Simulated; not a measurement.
# 1T-GeTe2 under 1T-VSeTe, AA': dipole of the cell against applied field, fitted and tested on a withheld row

System: 1T-GeTe2 under 1T-VSeTe, AA', 3 Te, 1 Ge, 1 V and 1 Se in the cell. Cell as run: a = 3.679, b = 3.679, c = 28.081 Å, angles 90.0, 90.0, 120.0°, 6 atoms. From the study “Stack of 1T-GeTe2 under 1T-VSeTe, upper layer turned by 180° in a perpendicular field”.

Method: plane-wave DFT, PBE+U-D4, built-in PAW; response to a field along the normal, atoms held. The program's warnings: filled band counts differ across k points, stability check not made and vacuum below Fermi. There is no gap over 0.03 eV, with or without the field. Spin-orbit coupling is left out, which matters for the bands of elements this heavy.

The table, with one value held back:

| applied field (V/Å) | dipole of the cell (e·Å) |
| --- | --- |
| -0.05 | -0.1185 |
| 0 | -0.0780 |
| 0.05 | -0.0376 |
| 0.1 | 0.0029 |
| 0.2 | 0.0838 |
| 0.3 | ? |

Q: Fit the rows given and predict the dipole of the cell at applied field = 0.3 V/Å.

**Law.** In a weak field the induced dipole is proportional to the field, so the points should lie on a straight line whose intercept is the permanent dipole. In symbols, p = c0 + c1 F, with dipole of the cell in e·Å.

**Fit.** Least squares on 5 rows: the means are 0.06 for F and -0.02948 for the value; the sums about the means are Sxx = 0.037 and Sxy = 0.029939. So c1 = Sxy/Sxx = 0.809162 and c0 = -0.02948 − c1 × 0.06 = -0.07803.

```
applied field (V/Å)  computed       fit  computed − fit
              -0.05   -0.1185  -0.11849        -0.00001
                  0   -0.0780  -0.07803         0.00003
               0.05   -0.0376  -0.03757        -0.00003
                0.1    0.0029   0.00289         0.00001
                0.2    0.0838   0.08380         0.00000
```

The slope, 0.809 e Å²/V, is the response of the cell; times 14.40 eV Å it is a polarisability volume α of 11.7 Å³. Over the cell's area of 11.72 Å², 4πα/A = 12.5 Å, which in a slab model is d (1 − 1/ε).

**Prediction.** At applied field = 0.3 V/Å the law predicts 0.16472 e·Å. The computed value is 0.1649 e·Å, 0.00018 above the prediction (0.1 % of it). The row lies beyond the fitted rows, so this is an extrapolation. The miss is 9 times the rms residual of the fit, 0.00002.

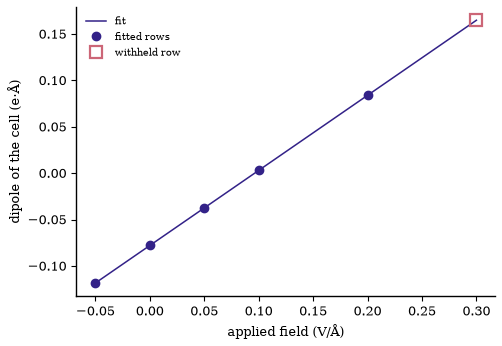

The rows, the fitted law and the withheld row.

Wall times in the study that this comes from, which may hold more runs than are used here (PBE+U-D4, spin-polarised, VGeTe3Se, 6 atoms, k-mesh 18×18×1, cutoff 420 eV), all on 4 threads of Arm Neoverse V1, shared host:

| run | runs | wall time |
| --- | --- | --- |
| SCF, bands and DOS | 2 | 11 to 14 min each |
| SCF and bands | 4 | 11 to 13 min each |

[Logs are printed without paths, hosts, clocks, repeated set-up lines and the standing remarks that a program may print on its own settings, such as how far it seeks lower states.]

[Hosts, paths, dates, database ids (printed as entryN), source tags and the programs' standing remarks are cut or masked in the printed files.]

[Maps of the electrostatic potential energy from the program leave out the sawtooth potential of an applied field or a dipole correction, so their vacuum need not be flat; planar profiles and work functions include it.]
